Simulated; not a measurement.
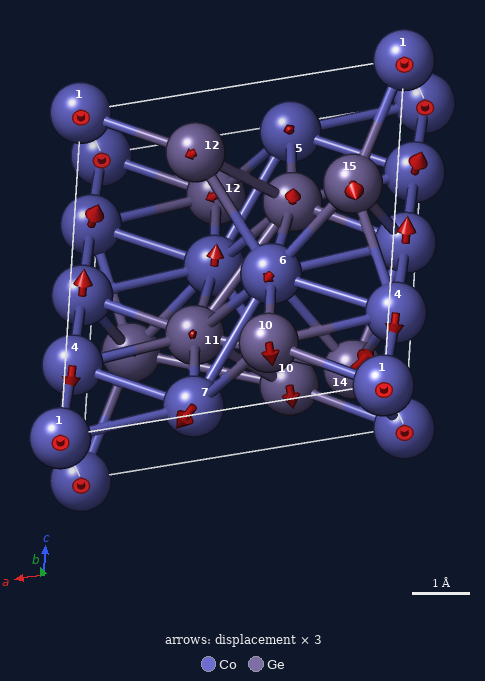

This is a relaxation of crystalline Co8Ge7 (a generated structure, set up in P1) (coarse preliminary run). The starting structure is drawn; red arrows show the displacements (the part carried along by the change of the cell is left out), magnified 3 times.

A ball-and-stick model of the cell of the calculation, seen from a free direction.

Case: 1 of 8 Ge atoms taken out at random.

Computed with an electronic-structure code, DFT PBE, scalar-relativistic, plane waves, PAW. (plane-wave cutoff 420 eV; k-point mesh 2 × 2 × 2; occupations gaussian; smearing width 0.1 eV; mesh shifted by (0.5, 0.5, 0.5); collinear spin; cell and atoms relaxed; force threshold 0.04 eV/Å; at most 50 steps)

Describe the change and its energy.

The energy falls by 22.5 meV per atom in 5 accepted moves (6 points after the start). Largest force component: 0.84 eV/Å at the start, 0.021 eV/Å at the end. The pressure goes from −3.23 to 0.01 GPa. The SCF was repeated once at an unchanged geometry on a basis and grid sized afresh for the cell, which shifted the energy by 0.3 meV per atom at most. The atom that moves furthest relative to the cell is a Ge atom (0.24 Å along [−2 −3 2]). Largest moves by element: Ge 0.24 Å, Co 0.19 Å. The drawn cell changes as follows: a 6.153 → 6.136 Å (−0.3 %), b 6.198 → 6.088 Å (−1.8 %), c 6.198 → 6.098 Å (−1.6 %), α 105.3° → 108.5°, β 93.6° → 92.3°, γ 107.9° → 106.8°; the volume changes by −4.5 %. Among the contacts that change: Ge–Ge 2.999 → 2.802 Å, Co–Ge 2.497 → 2.675 Å, Co–Ge 2.535 → 2.374 Å, Co–Co 2.725 → 2.572 Å. The space group stays P1 (No. 1). The program noted that the starting moments weren't kept. The run may lie on a higher electronic state than the lowest, so the end point isn't shown to be the ground-state structure. The run took 6.6 min on 4 threads of Arm Neoverse V2, on a shared host, peak memory 1.5 GiB.

Limits of the set-up: the k-point mesh is coarse for a cell with partly filled bands.
